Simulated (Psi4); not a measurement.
# C2H3I (vinyl iodide): PBE/def2-SVP (core potential, sweep point 1)

Aim: the vertical singlet–triplet gap of C2H3I (vinyl iodide) at PBE/def2-SVP (core potential, sweep point 1), from 2 runs. 

The results are computed with Psi4 1.11.

## 1. The structure to begin with

C2H3I: 6 atoms, total charge 0, spin state singlet. As SMILES, `C=CI`. Geometry: relaxed at GFN2-xTB.

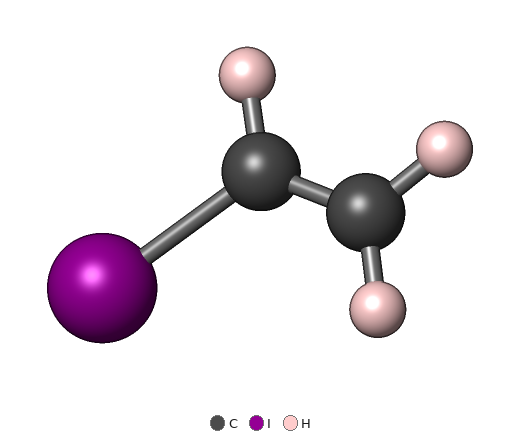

The structure, seen from a chosen angle (carbon dark grey, iodine purple, hydrogen pink).

## 2. The energy at PBE/def2-SVP (core potential, sweep point 1)

Contents of input.in:

```
memory 1.6 GB

molecule geom {
  0 1
  C     -0.623630     0.074510    -0.453950
  C      0.367050     0.159830     0.405510
  I      1.855940    -1.318090     0.606980
  H     -0.746580    -0.761190    -1.121300
  H     -1.360720     0.858360    -0.517770
  H      0.507930     0.986570     1.080530
  symmetry c1
}

set {
  puream               true
  scf_type             pk
  dft_radial_points    99
  dft_spherical_points 590
}

e_tot = energy('pbe/def2-SVP')
```

Command:

```console
$ psi4 input.in input.out -n 1
```

input.out, cut to the lines that bear on the results:

```text
[...]
    !!!  WARNING: ECP capability is in beta. Please check occupations closely.  !!!
[...]
  Running in c1 symmetry.
[...]
  Nuclear repulsion =  104.687587581209115
[...]
  Multiplicity = 1
[...]
  Nalpha       = 20
  Nbeta        = 20
[...]
   @RKS iter   1:  -375.19849069363966   -2.59972e+00   1.02691e-02 DIIS/ADIIS
[...]
   @RKS iter   9:  -375.50331818757377   -2.61848e-08   3.48200e-07 DIIS
[...]
    Orbital Energies [Eh]
    ---------------------
    Doubly Occupied:
       1A     -9.944998     2A     -9.910463     3A     -6.607952
       4A     -4.678970     5A     -4.663593     6A     -4.662994
       7A     -1.815875     8A     -1.811227     9A     -1.810873
      10A     -1.798246    11A     -1.798245    12A     -0.720107
      13A     -0.632619    14A     -0.516562    15A     -0.428976
      16A     -0.390332    17A     -0.312315    18A     -0.290563
      19A     -0.230540    20A     -0.217747
[...]
  @RKS Final Energy:  -375.50331818757377
   => Energetics <=
    Nuclear Repulsion Energy =            104.6875875812091152
    One-Electron Energy =                -829.9798659308204378
    Two-Electron Energy =                 383.8107892417695552
    DFT Exchange-Correlation Energy =     -34.0218290797319511
    Empirical Dispersion Energy =           0.0000000000000000
    VV10 Nonlocal Energy =                  0.0000000000000000
    Total Energy =                       -375.5033181875737682
[...]
 Multipole Moments:
 ------------------------------------------------------------------------------------
     Multipole            Electronic (a.u.)      Nuclear  (a.u.)        Total (a.u.)
 ------------------------------------------------------------------------------------
 L = 1.  Multiply by 2.5417464519 to convert [e a0] to [Debye]
 Dipole X            :         31.2647249          -31.6073341           -0.3426092
 Dipole Y            :        -22.3762016           22.6586394            0.2824378
 Dipole Z            :         10.1078606          -10.1933913           -0.0855307
 Magnitude           :                                                    0.4521810
[...]
```

It took 15 s on 1 thread of Intel Xeon Platinum 8259CL at 2.50GHz (Skylake/Cascade Lake), shared host; peak memory 0.84 GiB.

## 3. The triplet, same level

Contents of job.inp:

```
memory 1600 mb

molecule geom {
  0 3
  C     -0.623630     0.074510    -0.453950
  C      0.367050     0.159830     0.405510
  I      1.855940    -1.318090     0.606980
  H     -0.746580    -0.761190    -1.121300
  H     -1.360720     0.858360    -0.517770
  H      0.507930     0.986570     1.080530
  symmetry c1
}

set {
  basis                def2-SVP
  reference            uks
  puream               true
  scf_type             pk
  dft_radial_points    99
  dft_spherical_points 590
  maxiter              150
}

energy('pbe')
```

Command:

```console
$ psi4 -i job.inp -o job.out -n 1
```

job.out, cut to the lines that bear on the results:

```text
[...]
    !!!  WARNING: ECP capability is in beta. Please check occupations closely.  !!!
[...]
  Running in c1 symmetry.
[...]
  Nuclear repulsion =  104.687587581209115
[...]
  Multiplicity = 3
[...]
  Nalpha       = 21
  Nbeta        = 19
[...]
   @UKS iter   1:  -374.99611190892011   -2.39734e+00   1.08943e-02 DIIS/ADIIS
[...]
   @UKS iter  17:  -375.34714686976918   -2.14656e-08   8.90527e-07 DIIS
[...]
   @S^2 Observed:                2.005343280E+00
[...]
  @UKS Final Energy:  -375.34714686976918
   => Energetics <=
    Nuclear Repulsion Energy =            104.6875875812091152
    One-Electron Energy =                -829.4655591575735798
    Two-Electron Energy =                 383.4914508408057827
    DFT Exchange-Correlation Energy =     -34.0606261342104801
    Empirical Dispersion Energy =           0.0000000000000000
    VV10 Nonlocal Energy =                  0.0000000000000000
    Total Energy =                       -375.3471468697691762
[...]
 Multipole Moments:
 ------------------------------------------------------------------------------------
     Multipole            Electronic (a.u.)      Nuclear  (a.u.)        Total (a.u.)
 ------------------------------------------------------------------------------------
 L = 1.  Multiply by 2.5417464519 to convert [e a0] to [Debye]
 Dipole X            :         31.7206513          -31.6073341            0.1133173
 Dipole Y            :        -22.6834763           22.6586394           -0.0248369
 Dipole Z            :         10.2681731          -10.1933913            0.0747818
 Magnitude           :                                                    0.1380217
[...]
```

It took 38 s on 1 thread of Intel Xeon Platinum 8259CL at 2.50GHz (Skylake/Cascade Lake), shared host; peak memory 0.84 GiB.

## 4. Results

At PBE/def2-SVP (core potential, sweep point 1):

| quantity | value |
| --- | --- |
| singlet: total energy | -375.50332 Eh |
| singlet: dipole moment | 1.15 D |
| singlet: HOMO energy | -5.93 eV |
| singlet: LUMO energy | -1.50 eV |
| singlet: HOMO–LUMO gap | 4.42 eV |
| triplet: total energy | -375.34715 Eh |
| triplet: dipole moment | 0.35 D |
| triplet: HOMO energy (highest over α and β) | -1.90 eV |
| triplet: ⟨S²⟩ | 2.005 |
| vertical energy of the triplet above the singlet | 4.250 eV |

In words: At this shape the triplet lies 4.25 eV (410 kJ/mol) above the singlet.
